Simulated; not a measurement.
The system is Pb(100).

The structure is that after relaxation.

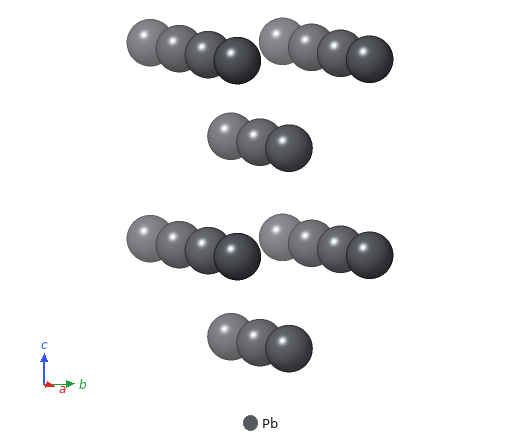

The structure (lead dark grey). 3×1×1 cells are drawn. Some periodic images of atoms are drawn too.

The cell holds 4 atoms: 4 Pb. Cell: a = 3.500 Å, b = 3.500 Å, c = 25.425 Å, α = 90.0°, β = 90.0°, γ = 90.0°. Vacuum lies along c.

```
Pb
1.0
     3.50018    0.00000    0.00000
     0.00000    3.50018    0.00000
     0.00000    0.00000   25.42500
Pb
4
Direct
  0.50000 0.50000 0.35398
  0.00000 0.00000 0.45133
  0.50000 0.50000 0.55793
  0.00000 0.00000 0.65079
```

Computed with an electronic-structure code: plane-wave DFT, PBE, built-in PAW. Settings: cutoff 420 eV, 9×9×1 k-mesh, smearing width 0.1 eV, metal Pb, face 100, adsorbate Ba, site top, 4 layers, coverage 0, PAW set soft 2. Values taken over the cell's volume include its vacuum.

Running mean over 2.475 Å of the planar mean; the ramp of the sawtooth is left out.

Predict the electron's electrostatic potential energy less the Fermi level against z.

In the vacuum the potential turns flat, and its height over the Fermi level, 3.74 eV, is the work function of the face beside that plateau.

Electron's electrostatic potential energy less the Fermi level against z:

| z (Å) | electron's electrostatic potential energy less the Fermi level (eV) |
| --- | --- |
| 3 | 3.73 |
| 4 | 3.73 |
| 5 | 3.72 |
| 6 | 3.62 |
| 7 | 2.55 |
| 8 | -2.33 |
| 9 | -5.37 |
| 10 | -5.58 |
| 11 | -5.57 |
| 12 | -5.05 |
| 13 | -4.40 |
| 14 | -5.46 |
| 15 | -6.15 |
| 16 | -5.98 |
| 17 | -4.69 |
| 18 | 0.136 |
| 19 | 3.36 |
| 20 | 3.70 |
| 21 | 3.74 |
| 22 | 3.74 |

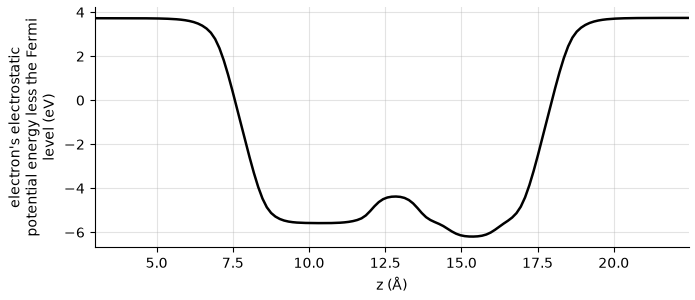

Electron's electrostatic potential energy less the Fermi level against z.

Wall times in the study that this comes from, which may hold more runs than are used here, all on 4 threads of Arm Neoverse V1, shared host:

| run | level | formula | atoms | k-mesh | cutoff | wall time |
| --- | --- | --- | --- | --- | --- | --- |
| relaxation of atoms | PBE | Pb | 4 | 9×9×1 | 420 eV | 9.6 s |
| relaxation of atoms | PBE | BaPb36 | 37 | 3×3×1 | 420 eV | 25 min |
| relaxation of atoms and DOS | PBE | BaPb16 | 17 | 5×5×1 | 420 eV | 5.8 min |
| relaxation of atoms and DOS | PBE | BaPb8 | 18 | 5×5×1 | 420 eV | 7.6 min |
| SCF | revPBE | BaPb16 | 17 | 5×5×1 | 420 eV | 65 s |
| SCF | PBE | BaPb16 | 17 | 5×5×1 | 850 eV | 11 min |
| SCF | PBEsol | BaPb16 | 17 | 5×5×1 | 420 eV | 65 s |
| SCF | r2SCAN | BaPb16 | 17 | 5×5×1 | 500 eV | 2.4 min |
| relaxation of atoms and DOS (altered settings) | PBE+D3(BJ) | BaPb8 | 18 | 5×5×1 | 420 eV | 6.5 min |
| relaxation of atoms (altered settings) | PBE | Pb | 4 | 9×9×1 | 550 eV | 23 s |

[Logs are printed without paths, hosts, clocks, repeated set-up lines and the standing remarks that a program may print on its own settings, such as how far it seeks lower states.]

[Hosts, paths, dates, database ids (printed as entryN), source tags and the programs' standing remarks are cut or masked in the printed files.]

[Maps of the electrostatic potential energy from the program leave out the sawtooth potential of an applied field or a dipole correction, so their vacuum need not be flat; planar profiles and work functions include it.]
